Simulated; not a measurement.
**Sr2C (model cell, started as cuprite): phonon inputs changed**

Which inputs matter for the phonons of Sr2C (model cell, started as cuprite), and which break the run?

Calculated with an electronic-structure code; DFT PBE, scalar-relativistic, plane waves, PAW.

The structure was built from a prototype and need not be the compound's stable phase.

### Step 1. The starting structure

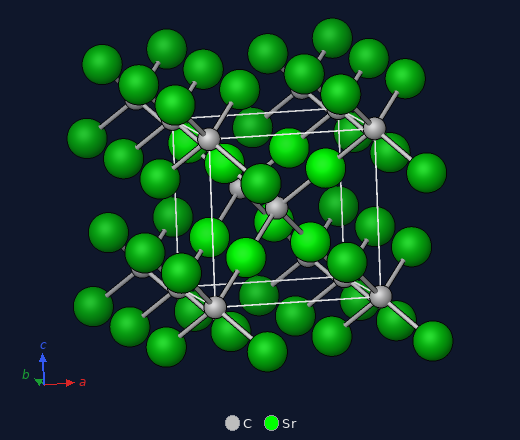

The cell as given, slightly off an axis (carbon light grey, strontium green). 1×2×1 cells are drawn. Some periodic images of atoms are drawn too.

### Step 2. Modes at Γ

The cell comes from relaxations at this level that are not shown. The zone centre is the only wavevector solved here; it holds the modes that light can see, as far as symmetry allows. No field response is asked, since the mesh shows no gap.

Input file input.yaml:

```yaml
crystal:
  lattice:
    - [5.9912354486, 0.0, 0.0]
    - [0.0, 5.9912354486, 0.0]
    - [0.0, 0.0, 5.9912354486]
  atoms:
    - { symbol: C, position: [0.0, 0.0, 0.0] }
    - { symbol: C, position: [0.5, 0.5, 0.5] }
    - { symbol: Sr, position: [0.25, 0.25, 0.25] }
    - { symbol: Sr, position: [0.75, 0.75, 0.25] }
    - { symbol: Sr, position: [0.75, 0.25, 0.75] }
    - { symbol: Sr, position: [0.25, 0.75, 0.75] }
kpoints:
  mp_grid: { grid: [6, 6, 6] }
hamiltonian:
  xc: pbe
scf:
  occupations: { method: methfessel_paxton, width: 0.15 }
output:
  eigenvalues: true
phonons:
  method: dfpt
```

Command:

```sh
> dft run input.yaml --threads 8 --pin off --max-ram 14336MiB --backend cpu --events-out ev --progress --plain --runs-dir out
```

Numbers of over 12 decimals in the logs are rounded to 6 here.

Log:

```text
Engine: dft, aarch64-unknown-linux-gnu
Pseudopotentials: kind: paw
Pseudopotential: C, paw, valence charge 4, recommended cutoff 420 eV (normal), C.paw
Pseudopotential: Sr, paw, valence charge 10, recommended cutoff 420 eV (normal), Sr.paw
Functional definition: PBE
  parameter kappa = 0.804
  parameter beta = 0.066725
  exchange = pbe_x(kappa = kappa, mu = beta*pi^2/3)
  correlation = pbe_c(beta = beta)
Crystal: 6 atoms, lattice volume = 215.055 Å³
Basis set: ecut = 420 eV, 4169 PW (Γ), exchange–correlation on 96×96×96 points (8 copies of the dense FFT grid, shifted against one another)
Bands: 30, of which v1, the nominal top of the filled ones, is band 24 counted from 1 (23 counted from 0)
Symmetry: 48 space group operations
k-points: 68 of 216 (irreducible under 2 space group operations, time reversal used)
Non-local potential: C, projectors of the file, l = 0: 2, l = 1: 2, l = 2: 1
Non-local potential: Sr, projectors of the file, l = 0: 3, l = 1: 2, l = 2: 2
PAW form: soft (Blöchl's): semilocal exchange-correlation on the pseudo side does not see the compensation charge
PAW one-centre angular grid: C, 110 points (default); XC on 64 Gauss nodes
PAW one-centre angular grid: Sr, 110 points (default); XC on 64 Gauss nodes
Initial density: superposition of atomic densities (neutral atoms: chi_scale 0, normalization atom), corrected by the library's trained network
Initial wavefunctions: pseudopotential atomic-orbital guess
Functional: x = pbe(κ = 0.804, μ = 0.219515), c = pbe(β = 0.066725)
SCF iter   1: F=—  HF=-14673.558683 eV  |F-HF|=—  |Δ(HF+E_count)|=         —  Δρ=4.73e-3  dr2=1.40e-1  ethr=1.77e-3  ⟨swp⟩=10.5  Hψ=12377  notcnv=0
preconditioner: auto → Kerker (q_TF=auto, 2.125 Å⁻¹)  [metal: Δε(μ)=0.026 eV  Ē_g=3.913 eV  σ=0.150 eV  W_gap=0.15  n_scr=32 (ndim 8)  ℏωp=10.1 eV  f_vac=0.000  D(μ)=5.88/eV (n_scr^D=32)]
SCF iter   2: F=—  HF=-14673.543206 eV  |F-HF|=—  |Δ(HF+E_count)|=   1.55e-2  S|Δr|=    0.00e0  Δρ=1.62e-3  dr2=1.67e-2  ethr=2.92e-4  ⟨swp⟩=1.0  Hψ=2584  notcnv=0
SCF iter   3: F=—  HF=-14673.542076 eV  |F-HF|=—  |Δ(HF+E_count)|=   1.13e-3  S|Δr|=    0.00e0  Δρ=5.45e-4  dr2=1.52e-3  ethr=3.49e-5  ⟨swp⟩=2.1  Hψ=2357  notcnv=0
SCF iter   4: F=—  HF=-14673.542196 eV  |F-HF|=—  |Δ(HF+E_count)|=   1.21e-4  S|Δr|=    0.00e0  Δρ=2.36e-4  dr2=2.17e-4  ethr=3.17e-6  ⟨swp⟩=2.3  Hψ=2763  notcnv=0
SCF iter   5: F=—  HF=-14673.542216 eV  |F-HF|=—  |Δ(HF+E_count)|=   1.97e-5  S|Δr|=    0.00e0  Δρ=4.34e-5  dr2=4.45e-6  ethr=4.52e-7  ⟨swp⟩=2.1  Hψ=2643  notcnv=0
SCF iter   6: F=—  HF=-14673.542122 eV  |F-HF|=—  |Δ(HF+E_count)|=   9.38e-5  S|Δr|=    0.00e0  Δρ=9.14e-6  dr2=1.69e-7  ethr=9.27e-9  ⟨swp⟩=2.2  Hψ=3547  notcnv=0
SCF iter   7: F=—  HF=-14673.542122 eV  |F-HF|=—  |Δ(HF+E_count)|=   1.52e-7  S|Δr|=    0.00e0  Δρ=2.65e-6  dr2=1.61e-8  ethr=3.53e-10  ⟨swp⟩=2.3  Hψ=2983  notcnv=0
SCF iter   8: F=—  HF=-14673.542122 eV  |F-HF|=—  |Δ(HF+E_count)|=   4.54e-9  S|Δr|=    0.00e0  Δρ=6.70e-7  dr2=1.29e-9  ethr=3.36e-11  ⟨swp⟩=2.0  Hψ=2588  notcnv=0
SCF iter   9: F=—  HF=-14673.542122 eV  |F-HF|=—  |Δ(HF+E_count)|=  4.97e-10  S|Δr|=    0.00e0  Δρ=1.60e-7  dr2=1.05e-10  ethr=2.68e-12  ⟨swp⟩=2.7  Hψ=3461  notcnv=0
SCF iter  10: F=-14673.542122 eV  HF=-14673.542122 eV  |F-HF|=3.64e-12  |Δ(HF+E_count)|=  1.09e-11  S|Δr|=    0.00e0  Δρ=2.80e-8  dr2=2.02e-12  ethr=1.00e-12  ⟨swp⟩=8.7  Hψ=11150  notcnv=0
SCF 1 converged in 10 iterations: F = -14673.542122 eV  dr2 = 2.02e-12
  greatest PAW one-centre occupation: 0.987 electrons in one spin orbital (limit 2), on the Sr atom at site 3 (counted from 0), in its partial waves of l = 0
DFPT response loops at Γ: preconditioner auto → Kerker (q_TF=auto, 2.125 Å⁻¹) (partly filled bands, converged f_vac=0.000); β = 1.00, the filter's whole step (`scf.mixing.beta` (0.50) is not read by the response loops under this deck's `scf.mixing.preconditioner`; to damp them name `kerker` or `kerker_dos`, under which they read `scf.mixing.beta`, and type it under 1.00, their step now; both keys bind the ground state too); Broyden in place of MSR1
SCF converged after 10 iterations
Stability not checked: this state was not tested for a lower state beside it, because cold or Methfessel-Paxton smearing, or corrected tetrahedra, fill the levels in a way that the test cannot read (fill_not_monotonic; see scf.lower_state_search)
Free energy (F): -14673.542122 eV
Harris-Foulkes:  -14673.542122 eV  (|F-HF|=3.64e-12)
Internal energy: -14673.544829 eV  (E = F + TS)
E sigma→0 (E₀):  -14673.542799 eV
Entropy (-TS):   0.002706 eV (0.451 meV/atom)
Fermi energy:    5.274342 eV
--- Per-component energies (eV) ---
  E_band       = -492.210460
  E_kinetic    = 1139.055496
  E_local      = -3278.708844  (includes V_loc(G=0)·N_el)
  E_nonlocal   = 864.229955
  E_hartree    = 856.692712
  E_xc         = -782.223491
  E_vxc        = -757.564037  (∫ρ·V_xc dr)
  E_paw        = -10974.550974  (= ΣΔE_a)
  E_vpaw       = -172.608519  (= ΣTr[D̂ρ^β])
  E_aug_tail   = 0.000004  (compensation charges beyond the density's cutoff)
  E_ewald      = -2498.039687
  E_smearing   = 0.002706  (= −TS)
  E_closure    = 0.000000  (closes the sum)
  Σ components = -14673.542122   (vs F -14673.542122, Δ=0.00e0)
--- Band table (eV; the first three rows and the last of 68) ---
  k-point 0: bands = [... 20 lower, 3.6068, 3.6068, 5.7639, 5.7639, 5.7639, 6.2375, 6.2375, 6.7117, ... 2 higher]
  k-point 1: bands = [... 20 lower, 3.7188, 3.7188, 5.5182, 5.5182, 5.5679, 6.2730, 6.3974, 6.5436, ... 2 higher]
  k-point 2: bands = [... 20 lower, 4.0338, 4.0338, 5.0354, 5.0354, 5.3881, 5.8602, 6.3782, 6.7380, ... 2 higher]
  k-point 67: bands = [... 20 lower, 3.7012, 4.7986, 4.7986, 4.7986, 5.6495, 5.6495, 5.6495, 7.9783, ... 2 higher]
--- Phonons (Γ-DFPT): 2 representative perturbations + reference, on 68 of 216 k-points (Σ response iterations 7) ---
  k mesh reduced under 2 symmetry operations, with k and −k counted as one. Each operation leaves every solved perturbation unchanged. A smaller set is not used because it would not reduce the number of displacements times k-points to solve
  ASR residual: 6.591e-5 → 0.000e0 eV/Å²; symmetrization residual: 6.815e-7 eV/Å²
  ASR residual per site (eV/Å²): 2.59e-5 2.59e-5 6.59e-5 6.59e-5 6.59e-5 6.59e-5
  Γ frequencies (cm⁻¹): -91.88 -91.88 -91.88 0.00 0.00 0.00 66.67 66.67 66.67 106.25 106.25 148.88 288.52 288.52 288.52 319.98 319.98 319.98
  non-analytic LO–TO correction: not included (Born effective charges unavailable; polar crystals: no LO–TO splitting at Γ)
```

It took 23 s on 8 threads of Arm Neoverse V1, shared host; peak memory 1.8 GiB.

In the SCF lines HF is the Harris–Foulkes energy and dr2 the Hartree energy of the density residual, in eV; the loop may stop once dr2 is under the threshold and the program's other checks hold. Hψ counts applications of the Hamiltonian.

Numbers from this step:

| Quantity | Value |
| --- | --- |
| volume per atom | 35.84 Å³ |
| gap on the k-mesh | 0 eV |
| sum-rule residual before enforcement | 6.59e-5 eV/Å² |
| point group | m-3m |
| highest optical mode at the zone centre (no LO-TO term) | 320.0 cm⁻¹ |
| lowest optical zone-centre mode | -91.88 cm⁻¹ |

Patterns of degenerate modes are one choice out of their space. The modes at Γ (shares of kinetic energy by element, %) (negative means imaginary):

| mode | frequency (cm⁻¹) | symmetry | C % | Sr % |
| --- | --- | --- | --- | --- |
| 1 | -91.9 | T1u | 22 | 78 |
| 2 | -91.9 | T1u | 22 | 78 |
| 3 | -91.9 | T1u | 22 | 78 |
| 4 | 0.0 | acoustic | 6 | 94 |
| 5 | 0.0 | acoustic | 6 | 94 |
| 6 | 0.0 | acoustic | 6 | 94 |
| 7 | 66.7 | T2u | 0 | 100 |
| 8 | 66.7 | T2u | 0 | 100 |
| 9 | 66.7 | T2u | 0 | 100 |
| 10 | 106.2 | Eu | 0 | 100 |
| 11 | 106.2 | Eu | 0 | 100 |
| 12 | 148.9 | A2u | 0 | 100 |
| 13 | 288.5 | T1u | 71 | 29 |
| 14 | 288.5 | T1u | 71 | 29 |
| 15 | 288.5 | T1u | 71 | 29 |
| 16 | 320.0 | T2g | 100 | 0 |
| 17 | 320.0 | T2g | 100 | 0 |
| 18 | 320.0 | T2g | 100 | 0 |

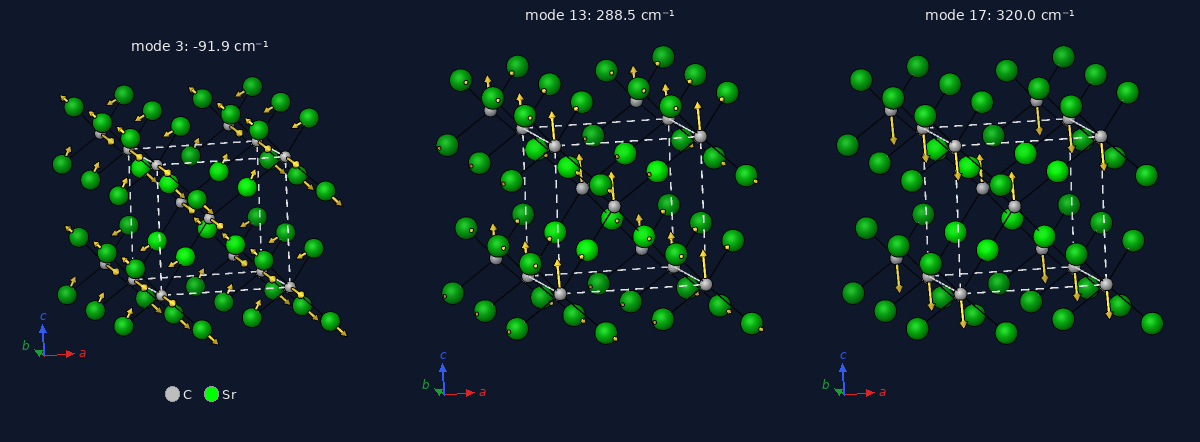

Displacement patterns of modes 3, 13 and 17 at Γ; arrows are exaggerated. 1×2×1 cells are drawn. Some periodic images of atoms are drawn too.

Before it was imposed, the acoustic sum rule was missed by 6.6e-5 eV/Å². Small misses are needed for a sound result but don't prove that mesh and cutoff are converged. The lowest optical mode is imaginary, 91.9i cm⁻¹, so the energy falls along it.

### Step 3. Test: field response on

The change under test: field response on. The response to a static field needs a gap. Against the base run the input also has a cap on SCF iterations.

input.yaml, as its differences from that of step 2:

```diff
@@ -18,2 +18,3 @@
   occupations: { method: methfessel_paxton, width: 0.15 }
+  max_iter: 70
 output:
@@ -22 +23,3 @@
   method: dfpt
+  dielectric: true
+  rigid_motions: translations
```

Log:

```text
[... 9 set-up lines as in the run before ...]
Crystal: 6 atoms, lattice volume = 215.055 Å³
Basis set: ecut = 420 eV, 4169 PW (Γ), exchange–correlation on 96×96×96 points (8 copies of the dense FFT grid, shifted against one another)
Bands: 30, of which v1, the nominal top of the filled ones, is band 24 counted from 1 (23 counted from 0)
[... 1 set-up line as in the run before ...]
k-points: 68 of 216 (irreducible under 2 space group operations, time reversal used)
[... 8 set-up lines as in the run before ...]
SCF iter   1: F=—  HF=-14673.558683 eV  |F-HF|=—  |Δ(HF+E_count)|=         —  Δρ=4.73e-3  dr2=1.40e-1  ethr=1.77e-3  ⟨swp⟩=10.5  Hψ=12377  notcnv=0
preconditioner: auto → Kerker (q_TF=auto, 2.125 Å⁻¹)  [metal: Δε(μ)=0.026 eV  Ē_g=3.913 eV  σ=0.150 eV  W_gap=0.15  n_scr=32 (ndim 8)  ℏωp=10.1 eV  f_vac=0.000  D(μ)=5.88/eV (n_scr^D=32)]
SCF iter   2: F=—  HF=-14673.543206 eV  |F-HF|=—  |Δ(HF+E_count)|=   1.55e-2  S|Δr|=    0.00e0  Δρ=1.62e-3  dr2=1.67e-2  ethr=2.92e-4  ⟨swp⟩=1.0  Hψ=2584  notcnv=0
SCF iter   3: F=—  HF=-14673.542076 eV  |F-HF|=—  |Δ(HF+E_count)|=   1.13e-3  S|Δr|=    0.00e0  Δρ=5.45e-4  dr2=1.52e-3  ethr=3.49e-5  ⟨swp⟩=2.1  Hψ=2357  notcnv=0
SCF iter   4: F=—  HF=-14673.542196 eV  |F-HF|=—  |Δ(HF+E_count)|=   1.21e-4  S|Δr|=    0.00e0  Δρ=2.36e-4  dr2=2.17e-4  ethr=3.17e-6  ⟨swp⟩=2.3  Hψ=2763  notcnv=0
SCF iter   5: F=—  HF=-14673.542216 eV  |F-HF|=—  |Δ(HF+E_count)|=   1.97e-5  S|Δr|=    0.00e0  Δρ=4.34e-5  dr2=4.45e-6  ethr=4.52e-7  ⟨swp⟩=2.1  Hψ=2643  notcnv=0
SCF iter   6: F=—  HF=-14673.542122 eV  |F-HF|=—  |Δ(HF+E_count)|=   9.38e-5  S|Δr|=    0.00e0  Δρ=9.14e-6  dr2=1.69e-7  ethr=9.27e-9  ⟨swp⟩=2.2  Hψ=3547  notcnv=0
SCF iter   7: F=—  HF=-14673.542122 eV  |F-HF|=—  |Δ(HF+E_count)|=   1.52e-7  S|Δr|=    0.00e0  Δρ=2.65e-6  dr2=1.61e-8  ethr=3.53e-10  ⟨swp⟩=2.3  Hψ=2983  notcnv=0
SCF iter   8: F=—  HF=-14673.542122 eV  |F-HF|=—  |Δ(HF+E_count)|=   4.54e-9  S|Δr|=    0.00e0  Δρ=6.70e-7  dr2=1.29e-9  ethr=3.36e-11  ⟨swp⟩=2.0  Hψ=2588  notcnv=0
SCF iter   9: F=—  HF=-14673.542122 eV  |F-HF|=—  |Δ(HF+E_count)|=  4.97e-10  S|Δr|=    0.00e0  Δρ=1.60e-7  dr2=1.05e-10  ethr=2.68e-12  ⟨swp⟩=2.7  Hψ=3461  notcnv=0
SCF iter  10: F=-14673.542122 eV  HF=-14673.542122 eV  |F-HF|=3.64e-12  |Δ(HF+E_count)|=  1.09e-11  S|Δr|=    0.00e0  Δρ=2.80e-8  dr2=2.02e-12  ethr=1.00e-12  ⟨swp⟩=8.7  Hψ=11150  notcnv=0
SCF 1 converged in 10 iterations: F = -14673.542122 eV  dr2 = 2.02e-12
[...]
Step failed. What follows is not a result of the run: it is the report of the last solve that finished, which converged after 10 SCF iterations.
Free energy (F): -14673.542122 eV
Harris-Foulkes:  -14673.542122 eV  (|F-HF|=3.64e-12)
Internal energy: -14673.544829 eV  (E = F + TS)
E sigma→0 (E₀):  -14673.542799 eV
Entropy (-TS):   0.002706 eV (0.451 meV/atom)
Fermi energy:    5.274342 eV
--- Per-component energies (eV) ---
  E_band       = -492.210460
  E_kinetic    = 1139.055496
  E_local      = -3278.708844  (includes V_loc(G=0)·N_el)
  E_nonlocal   = 864.229955
  E_hartree    = 856.692712
  E_xc         = -782.223491
  E_vxc        = -757.564037  (∫ρ·V_xc dr)
  E_paw        = -10974.550974  (= ΣΔE_a)
  E_vpaw       = -172.608519  (= ΣTr[D̂ρ^β])
  E_aug_tail   = 0.000004  (compensation charges beyond the density's cutoff)
  E_ewald      = -2498.039687
  E_smearing   = 0.002706  (= −TS)
  E_closure    = 0.000000  (closes the sum)
  Σ components = -14673.542122   (vs F -14673.542122, Δ=0.00e0)
--- Band table (eV; the first three rows and the last of 68) ---
  k-point 0: bands = [... 20 lower, 3.6068, 3.6068, 5.7639, 5.7639, 5.7639, 6.2375, 6.2375, 6.7117, ... 2 higher]
  k-point 1: bands = [... 20 lower, 3.7188, 3.7188, 5.5182, 5.5182, 5.5679, 6.2730, 6.3974, 6.5436, ... 2 higher]
  k-point 2: bands = [... 20 lower, 4.0338, 4.0338, 5.0354, 5.0354, 5.3881, 5.8602, 6.3782, 6.7380, ... 2 higher]
  k-point 67: bands = [... 20 lower, 3.7012, 4.7986, 4.7986, 4.7986, 5.6495, 5.6495, 5.6495, 7.9783, ... 2 higher]
End of that report.
Error: Γ-DFPT ε∞ and Z* are undefined for a ground state with partly filled bands, as here, since free carriers in a crystal screen a static homogeneous field. In a gapped crystal the cause is smearing tails, as with the default Fermi–Dirac width of 0.1 eV at gaps under some 2 eV. If the crystal has a gap, set `scf.occupations.method: fixed`, or, in a phonon run without `phonons.dynamical_quadrupoles`, leave `phonons [...]
```

The job ended after 4.7 s (8 threads; peak memory 0.83 GiB).

The run ended with an error after its SCF cycle had converged; no result of it is taken.

The fault put into the input: a field response asked of a metal.

### Step 4. Test: SCF threshold 1e-07 eV

The change under test: SCF threshold 1e-07 eV. Left out, the threshold of a response run is 1e-10 eV or tighter, since second derivatives need a tighter ground state than energies do; the typed value is looser. Against the base run the input also has a 1×1×1 q mesh.

input.yaml, the sections that differ from step 3:

```yaml
scf:
  occupations: { method: methfessel_paxton, width: 0.15 }
  convergence: { dr2_threshold: 1.0e-07 }
phonons:
  method: dfpt
  qmesh: [1, 1, 1]
  temperatures: { t_max: 1000, t_step: 50 }
  qpath:
    path:
      - [[0.0, 0.0, 0.0], [0.0, 0.5, 0.0], [0.5, 0.5, 0.0], [0.0, 0.0, 0.0], [0.5, 0.5, 0.5], [0.0, 0.5, 0.0]]
      - [[0.5, 0.5, 0.5], [0.5, 0.5, 0.0]]
    npoints: 10
# crystal, kpoints, hamiltonian, output: as in step 3
```

Log:

```text
[...]
Crystal: 6 atoms, lattice volume = 215.055 Å³
Basis set: ecut = 420 eV, 4169 PW (Γ), exchange–correlation on 96×96×96 points (8 copies of the dense FFT grid, shifted against one another)
Bands: 30, of which v1, the nominal top of the filled ones, is band 24 counted from 1 (23 counted from 0)
[... 1 set-up line as in the run before ...]
k-points: 68 of 216 (irreducible under 2 space group operations, time reversal used)
[...]
SCF iter   1: F=—  HF=-14673.558683 eV  |F-HF|=—  |Δ(HF+E_count)|=         —  Δρ=4.73e-3  dr2=1.40e-1  ethr=1.77e-3  ⟨swp⟩=10.5  Hψ=12377  notcnv=0
[...]
SCF iter   7: F=-14673.542122 eV  HF=-14673.542122 eV  |F-HF|=9.17e-10  |Δ(HF+E_count)|=   1.52e-7  S|Δr|=    0.00e0  Δρ=2.64e-6  dr2=1.60e-8  ethr=2.08e-10  ⟨swp⟩=12.7  Hψ=16434  notcnv=0
SCF 1 converged in 7 iterations: F = -14673.542122 eV  dr2 = 1.60e-8
[...]
phonons: the bands overlap, so this run is a metal and interpolates without the dipole-dipole term. If the crystal is really an insulator or semiconductor, its LO-TO splitting is missing
[...]
SCF converged after 7 iterations
[...]
Free energy (F): -14673.542122 eV
[...]
Internal energy: -14673.544829 eV  (E = F + TS)
E sigma→0 (E₀):  -14673.542799 eV
Entropy (-TS):   0.002706 eV (0.451 meV/atom)
Fermi energy:    5.274345 eV
Step filling:    the computed levels leave a gap of 0.0000 eV = 0.0 smearing widths at the electron count; against every level under it full and every level over it empty, smearing changes F+E_penalty+E_count by -3.041 meV and its σ→0 estimate by -3.717 meV
[...]
--- Band table (eV; the first three rows and the last of 68) ---
  k-point 0: bands = [... 20 lower, 3.6069, 3.6069, 5.7639, 5.7639, 5.7639, 6.2375, 6.2375, 6.7117, ... 2 higher]
  k-point 1: bands = [... 20 lower, 3.7188, 3.7188, 5.5182, 5.5182, 5.5679, 6.2730, 6.3974, 6.5436, ... 2 higher]
  k-point 2: bands = [... 20 lower, 4.0338, 4.0338, 5.0354, 5.0354, 5.3881, 5.8602, 6.3782, 6.7380, ... 2 higher]
  k-point 67: bands = [... 20 lower, 3.7012, 4.7987, 4.7987, 4.7987, 5.6495, 5.6495, 5.6495, 7.9783, ... 2 higher]
[...]
ASR residual: 2.889e-3 → 0.000e0 eV/Å²; symmetrization residual: 4.369e-7 eV/Å²
  ASR residual per site (eV/Å²): 2.89e-3 2.89e-3 2.62e-3 2.62e-3 2.62e-3 2.62e-3
[...]
--- Phonons (arbitrary-q DFPT): 1 irreducible q on the 1×1×1 mesh ---
  q = [0.0000, 0.0000, 0.0000] (star 1, of the zone-centre solve; hermiticity 2.48e-7, symmetrization 1.61e-8): -91.88 -91.88 -91.88 -0.00 0.00 0.00 66.67 66.67 66.67 106.25 106.25 148.88 288.53 288.53 288.53 319.98 319.98 319.98
  sum rule: each row above includes the acoustic sum rule's correction from the zone centre's row sums; it moved no ω² by more than (8.09 cm⁻¹)²
  mesh force constants: q→R imaginary residual 0.00e0; ASR residual 2.889e-3 → 0.000e0 eV/Å²; symmetrization residual 3.331e-15 eV/Å²
  interpolated dispersion: 62 rows × 18 modes
  density of states and harmonic sums: on the 11×11×11 q-mesh, interpolated from the force constants of a 1×1×1 supercell (no non-analytic term)
  largest difference from the sums on the solved wave vectors: F 8.24e-1 eV, S 1.09e-3 and C_V 2.77e-4 eV/K
  zero-point energy: 0.151285 eV/cell   skipped modes (ω ≤ 0): 166, of them read as no rigid motion or as one in doubt: 163 (2.896e0 modes/cell left out, lowest -91.88 cm⁻¹)   left out of the sums: 1.61e-1 of the cell's modes: C_V's classical limit lies that fraction below 3 k_B per atom; for a crystal, a wire or a layer, F and S can be off by more, and a phonons.interpolated_qmesh denser along its periods is the remedy for the sampling
```

Wall time 26 s (8 threads); peak memory 1.8 GiB.

This step gave:

```
sum-rule residual before enforcement                          : 0.002889 eV/Å²
lowest mode on the q mesh (acoustic modes at Γ apart)         : -91.88 cm⁻¹
highest frequency at a solved wavevector (no LO-TO term at Γ) : 320.0 cm⁻¹
```

Frequencies (cm⁻¹) solved at each irreducible wavevector; negative means imaginary. Frequencies by wavevector, by row:

| q in reciprocal lattice units | star | mode 1 | mode 2 | mode 3 | mode 4 | mode 16 | mode 17 | mode 18 |
| --- | --- | --- | --- | --- | --- | --- | --- | --- |
| 0 0 0 | 1 | -91.9 | -91.9 | -91.9 | 0 | 320 | 320 | 320 |

Patterns of degenerate modes are one choice out of their space. Modes at Γ, with each element's share of the kinetic energy (negative means imaginary):

(Unchanged from step 2.)

With SCF threshold 1e-07 eV the modes at Γ move by less than 0.1 cm⁻¹.

### Step 5. What came out

* highest optical mode at the zone centre (no LO-TO term), base: 320 cm⁻¹
* lowest optical zone-centre mode, base: -91.9 cm⁻¹
* highest optical mode at the zone centre (no LO-TO term), SCF threshold 1e-07 eV: 320 cm⁻¹
* lowest optical zone-centre mode, SCF threshold 1e-07 eV: -91.9 cm⁻¹

**Reading.** With field response on the run ended with an error: a field response asked of a metal. With SCF threshold 1e-07 eV the modes at Γ move by less than 0.1 cm⁻¹. The base run itself has imaginary modes: it ran to its end, but the structure is not a minimum. With no gap, or one that is small against the smearing, the frequencies hang on the k mesh and the smearing, most of all near Kohn anomalies. The starting cell was built on a prototype and not taken from a measurement, so the phase need not exist. These are harmonic frequencies at zero temperature: anharmonic shifts, linewidths and thermal expansion are left out.

[Logs are printed without paths, hosts, clocks, repeated set-up lines and the standing remarks that a program may print on its own settings, such as how far it seeks lower states.]

[Hosts, paths, dates, database ids (printed as entryN), source tags and the programs' standing remarks are cut or masked in the printed files.]
